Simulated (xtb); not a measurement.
# Geometry relaxation, with input and output: CH$_{7}$B$_{2}$NOSi (part 1 of 4)

CH$_{7}$B$_{2}$NOSi, SMILES BB1OCN1[SiH3], computed with GFN2-xTB (xtb 6.7.1 later snapshot).

The geometry comes from this level: PBE0-D4/def2-TZVP.

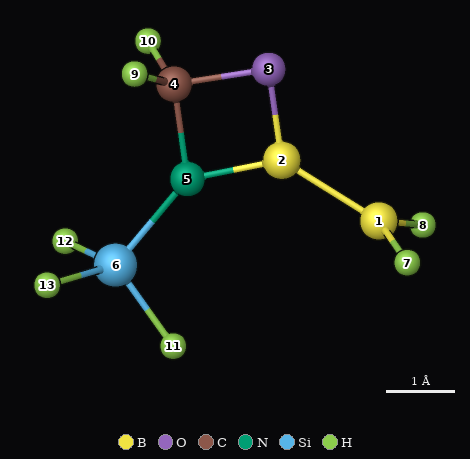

*The input geometry (ball-and-stick view, seen at a tilt; atoms are numbered from 1 in the order of the input).*

Input (mol.xyz):
```
13
CH7B2NOSi
B     -0.46110000    -0.67490000    -2.30890000
B      0.08310000     0.28930000    -1.03820000
O      0.69260000     1.54840000    -1.07550000
C      0.74460000     1.48230000     0.34950000
N      0.10990000     0.17040000     0.39150000
Si    -0.33620000    -0.89730000     1.66220000
H      0.24540000    -1.48660000    -2.83400000
H     -1.57810000    -0.59240000    -2.73180000
H      1.77620000     1.49900000     0.71560000
H      0.15960000     2.28450000     0.81090000
H     -0.95160000    -2.08460000     1.01900000
H     -1.31040000    -0.26140000     2.58980000
H      0.84630000    -1.31140000     2.46470000
```

Launch command:
```bash
xtb mol.xyz --gfn 2 --opt vtight | tee xtb.out
```

What the program printed:
```
* xtb version 6.7.1
   ID    Z sym.   atoms
    1    5 B      1, 2
    2    8 O      3
    3    6 C      4
    4    7 N      5
    5   14 Si     6
    6    1 H      7-13

           -------------------------------------------------
          |                Calculation Setup                |
           -------------------------------------------------

          program call               : xtb mol.xyz --gfn 2 --opt vtight
          coordinate file            : mol.xyz
          omp threads                :                     1

           -------------------------------------------------
          |                 G F N 2 - x T B                 |
           -------------------------------------------------

      * Hamiltonian:
        H0-scaling (s, p, d)           1.850000    2.230000    2.230000
        zeta-weighting                 0.500000
      * Dispersion:
        s8                             2.700000
        a1                             0.520000
        a2                             5.000000
        s9                             5.000000
      * Repulsion:
        kExp                           1.500000    1.000000
        rExp                           1.000000
      * Coulomb:
        alpha                          2.000000
        third order                    shell-resolved
        anisotropic                    true
        a3                             3.000000
        a5                             4.000000
        cn-shift                       1.200000
        cn-exp                         4.000000
        max-rad                        5.000000

          ...................................................
          :                      SETUP                      :
          :.................................................:
          :  # basis functions                  37          :
          :  # atomic orbitals                  36          :
          :  # shells                           20          :
          :  # electrons                        32          :
          :  max. iterations                   250          :
          :  Hamiltonian                  GFN2-xTB          :
          :  restarted?                      false          :
          :  GBSA solvation                  false          :
          :  PC potential                    false          :
          :  electronic temp.          300.0000000     K    :
          :  accuracy                    1.0000000          :
          :  -> integral cutoff          0.2500000E+02      :
          :  -> integral neglect         0.1000000E-07      :
          :  -> SCF convergence          0.1000000E-05 Eh   :
          :  -> wf. convergence          0.1000000E-03 e    :
          :  Broyden damping             0.4000000          :
          :  net charge                          0          :
          :  unpaired electrons                  0          :
          ...................................................

 iter      E             dE          RMSdq      gap      omega  full diag
   1    -16.8554595 -0.168555E+02  0.982E+00    2.85       0.0  T
   2    -17.0464414 -0.190982E+00  0.640E+00    2.74       1.0  T
   3    -17.0292963  0.171451E-01  0.288E+00    2.71       1.0  T
   4    -17.0526019 -0.233056E-01  0.168E+00    3.36       1.0  T
   5    -17.0752143 -0.226124E-01  0.574E-01    3.20       1.0  T
   6    -17.0753943 -0.179959E-03  0.187E-01    3.23       1.0  T
   7    -17.0754555 -0.611799E-04  0.923E-02    3.16       1.0  T
   8    -17.0754624 -0.694533E-05  0.390E-02    3.18       1.0  T
   9    -17.0754655 -0.310804E-05  0.787E-03    3.18       3.5  T
  10    -17.0754656 -0.675179E-07  0.313E-03    3.18       8.8  T
  11    -17.0754656 -0.395815E-08  0.122E-03    3.18      22.8  T
  12    -17.0754656 -0.430918E-08  0.422E-04    3.18      65.7  T
  13    -17.0754656 -0.121084E-09  0.234E-04    3.18     118.5  T

   *** convergence criteria satisfied after 13 iterations ***

         #    Occupation            Energy/Eh            Energy/eV
      -------------------------------------------------------------
         1        2.0000           -0.7233092             -19.6822
       ...           ...                  ...                  ...
        10        2.0000           -0.4452294             -12.1153
        11        2.0000           -0.4358014             -11.8588
        12        2.0000           -0.4301700             -11.7055
        13        2.0000           -0.4295519             -11.6887
        14        2.0000           -0.4264319             -11.6038
        15        2.0000           -0.3919211             -10.6647
        16        2.0000           -0.3910219             -10.6402 (HOMO)
        17                         -0.2742908              -7.4638 (LUMO)
        18                         -0.1895039              -5.1567
        19                         -0.1805415              -4.9128
        20                         -0.1753919              -4.7727
        21                         -0.1540827              -4.1928
       ...                                ...                  ...
        36                          0.6923836              18.8407
      -------------------------------------------------------------
                  HL-Gap            0.1167311 Eh            3.1764 eV
             Fermi-level           -0.3326563 Eh           -9.0520 eV

 SCC (total)                   0 d,  0 h,  0 min,  0.007 sec
 SCC setup                      ...        0 min,  0.000 sec (  1.108%)
 Dispersion                     ...        0 min,  0.000 sec (  0.725%)
 classical contributions        ...        0 min,  0.000 sec (  0.150%)
 integral evaluation            ...        0 min,  0.001 sec ( 13.770%)
 iterations                     ...        0 min,  0.004 sec ( 57.538%)
 molecular gradient             ...        0 min,  0.002 sec ( 25.491%)
 printout                       ...        0 min,  0.000 sec (  1.000%)

         :::::::::::::::::::::::::::::::::::::::::::::::::::::
         ::                     SUMMARY                     ::
         :::::::::::::::::::::::::::::::::::::::::::::::::::::
         :: total energy             -16.935627780117 Eh    ::
         :: gradient norm              0.035877915592 Eh/a0 ::
         :: HOMO-LUMO gap              3.176415162213 eV    ::
         ::.................................................::
         :: SCC energy               -17.075447120101 Eh    ::
         :: -> isotropic ES            0.075224295267 Eh    ::
         :: -> anisotropic ES          0.005320909218 Eh    ::
         :: -> anisotropic XC         -0.000366435449 Eh    ::
         :: -> dispersion             -0.007973660648 Eh    ::
         :: repulsion energy           0.139819339984 Eh    ::
         :: add. restraining           0.000000000000 Eh    ::
         :: total charge              -0.000000000000 e     ::
         :::::::::::::::::::::::::::::::::::::::::::::::::::::

      -----------------------------------------------------------
     |                   =====================                   |
     |                        A N C O P T                        |
     |                   =====================                   |
     |               Approximate Normal Coordinate               |
     |                Rational Function Optimizer                |
      -----------------------------------------------------------

          ...................................................
          :                      SETUP                      :
          :.................................................:
          :   optimization level         verytight          :
          :   max. optcycles                   260          :
          :   ANC micro-cycles                  20          :
          :   degrees of freedom                33          :
          :.................................................:
          :   RF solver                   davidson          :
          :   write xtbopt.log                true          :
          :   linear?                        false          :
          :   energy convergence         0.1000000E-06 Eh   :
          :   grad. convergence          0.2000000E-03 Eh/α :
          :   maximum RF displ.          1.0000000          :
          :   Hlow (freq-cutoff)         0.1000000E-01      :
          :   Hmax (freq-cutoff)         5.0000000          :
          :   S6 in model hess.         20.0000000          :
          ...................................................

generating ANC from exact Hessian ...
Using Lindh-Hessian (1995)
 Shifting diagonal of input Hessian by    8.6143631226438151E-003
 Lowest  eigenvalues of input Hessian
    0.000000    0.000000    0.000000    0.000000    0.000000    0.000000
    0.010000    0.010549    0.011179    0.014122    0.020724    0.022377
    0.027221    0.027536    0.029072    0.032800    0.041027    0.049304
 Highest eigenvalues
    0.967874    1.129556    1.156961    1.433008    1.493944    1.809451

........................................................................
.............................. CYCLE    1 ..............................
........................................................................

 iter      E             dE          RMSdq      gap      omega  full diag
   1    -17.0754656 -0.170755E+02  0.598E-05    3.18       0.0  T
   2    -17.0754656 -0.279243E-11  0.373E-05    3.18     743.7  T
   3    -17.0754656  0.849099E-12  0.169E-05    3.18    1641.4  T
     SCC iter.                  ...        0 min,  0.001 sec
     gradient                   ...        0 min,  0.002 sec
 * total energy  :   -16.9356278 Eh     change       -0.1988241E-09 Eh
   gradient norm :     0.0358772 Eh/α   predicted     0.0000000E+00 (-100.00%)
   displ. norm   :     0.1891246 α      lambda       -0.3415916E-02
   maximum displ.:     0.1410715 α      in ANC's #9, #5, #21, ...

........................................................................
.............................. CYCLE    2 ..............................
........................................................................

 iter      E             dE          RMSdq      gap      omega  full diag
   1    -17.0867347 -0.170867E+02  0.350E-01    3.13       0.0  T
   2    -17.0867500 -0.152816E-04  0.225E-01    3.16       1.0  T
   3    -17.0867288  0.212437E-04  0.610E-02    3.13       1.0  T
   4    -17.0867554 -0.266525E-04  0.225E-02    3.14       1.2  T
   5    -17.0867553  0.121350E-06  0.161E-02    3.15       1.7  T
   6    -17.0867562 -0.944921E-06  0.521E-03    3.14       5.3  T
   7    -17.0867563 -0.406773E-07  0.123E-03    3.14      22.6  T
   8    -17.0867563 -0.157374E-08  0.519E-04    3.14      53.4  T
   9    -17.0867563 -0.202579E-09  0.172E-04    3.14     161.6  T
     SCC iter.                  ...        0 min,  0.003 sec
     gradient                   ...        0 min,  0.002 sec
 * total energy  :   -16.9378962 Eh     change       -0.2268382E-02 Eh
   gradient norm :     0.0147601 Eh/α   predicted    -0.1769049E-02 ( -22.01%)
   displ. norm   :     0.2134304 α      lambda       -0.1282750E-02
   maximum displ.:     0.1665014 α      in ANC's #5, #3, #12, ...

........................................................................
.............................. CYCLE    3 ..............................
........................................................................

 iter      E             dE          RMSdq      gap      omega  full diag
   1    -17.0931290 -0.170931E+02  0.680E-01    3.10       0.0  T
   2    -17.0931470 -0.180777E-04  0.424E-01    3.12       1.0  T
   3    -17.0931411  0.597542E-05  0.444E-02    3.10       1.0  T
   4    -17.0931518 -0.107105E-04  0.217E-02    3.11       1.3  T
   5    -17.0931535 -0.173253E-05  0.143E-02    3.11       1.9  T
   6    -17.0931540 -0.493829E-06  0.444E-03    3.11       6.2  T
   7    -17.0931540 -0.750979E-08  0.225E-03    3.11      12.3  T
   8    -17.0931540 -0.852413E-08  0.545E-04    3.11      50.9  T
   9    -17.0931540 -0.323858E-09  0.252E-04    3.11     110.0  T
     SCC iter.                  ...        0 min,  0.003 sec
     gradient                   ...        0 min,  0.002 sec
 * total energy  :   -16.9381882 Eh     change       -0.2920132E-03 Eh
   gradient norm :     0.0100049 Eh/α   predicted    -0.6705922E-03 ( 129.64%)
   displ. norm   :     0.1033902 α      lambda       -0.6572643E-03
   maximum displ.:     0.0708449 α      in ANC's #3, #14, #9, ...

........................................................................
.............................. CYCLE    4 ..............................
........................................................................

 iter      E             dE          RMSdq      gap      omega  full diag
   1    -17.0935133 -0.170935E+02  0.341E-01    3.11       0.0  T
   2    -17.0935177 -0.435684E-05  0.214E-01    3.11       1.0  T
   3    -17.0935188 -0.107270E-05  0.156E-02    3.11       1.8  T
   4    -17.0935199 -0.111421E-05  0.106E-02    3.11       2.6  T
   5    -17.0935203 -0.452225E-06  0.195E-03    3.11      14.2  T
   6    -17.0935204 -0.198507E-07  0.855E-04    3.11      32.4  T
   7    -17.0935204 -0.944343E-09  0.346E-04    3.11      80.1  T
     SCC iter.                  ...        0 min,  0.002 sec
     gradient                   ...        0 min,  0.002 sec
 * total energy  :   -16.9384972 Eh     change       -0.3089790E-03 Eh
   gradient norm :     0.0065177 Eh/α   predicted    -0.3321451E-03 (   7.50%)
   displ. norm   :     0.0387560 α      lambda       -0.1316367E-03
   maximum displ.:     0.0289863 α      in ANC's #5, #19, #18, ...

........................................................................
.............................. CYCLE    5 ..............................
........................................................................

 iter      E             dE          RMSdq      gap      omega  full diag
   1    -17.0915022 -0.170915E+02  0.867E-02    3.11       0.0  T
   2    -17.0915029 -0.685157E-06  0.543E-02    3.11       1.0  T
   3    -17.0915016  0.129969E-05  0.105E-02    3.11       2.6  T
   4    -17.0915030 -0.144565E-05  0.435E-03    3.11       6.4  T
   5    -17.0915031 -0.901361E-07  0.176E-03    3.11      15.8  T
   6    -17.0915031 -0.296537E-08  0.580E-04    3.11      47.8  T
   7    -17.0915031 -0.362597E-09  0.246E-04    3.11     112.9  T
     SCC iter.                  ...        0 min,  0.002 sec
     gradient                   ...        0 min,  0.002 sec
 * total energy  :   -16.9385822 Eh     change       -0.8507430E-04 Eh
   gradient norm :     0.0026978 Eh/α   predicted    -0.6591727E-04 ( -22.52%)
   displ. norm   :     0.0618446 α      lambda       -0.6569953E-04
   maximum displ.:     0.0555694 α      in ANC's #5, #14, #21, ...

........................................................................
.............................. CYCLE    6 ..............................
........................................................................
```

Cost: the xtb run behind this (13 atoms in its input) took 0.099 s (wall time) on one thread of Arm Neoverse V1. The host was shared with other jobs, which can slow a run.
